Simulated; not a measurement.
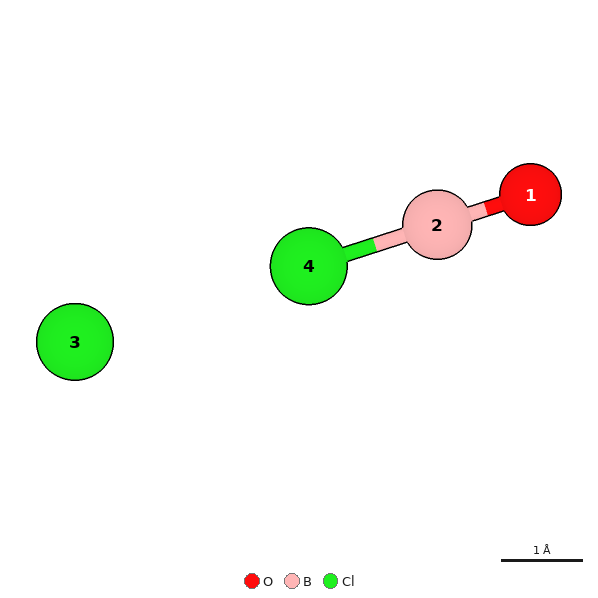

Atoms carry their numbers in the input. The species has charge −1 and is a spin singlet. Computed geometry: PBE0-D4/def2-TZVPD optimisation. No frequency run is at hand to confirm it as a minimum.

List the bonds and their lengths.

| bond | length (Å) |
| --- | --- |
| O1–B2 | 1.214 |
| B2–Cl4 | 1.676 |

Time and hardware: the PBE0-D4/def2-TZVPD run behind this (4 atoms in its input) took 20 s on 2 threads of Arm Neoverse V2. The host was shared, and the program was a development build.
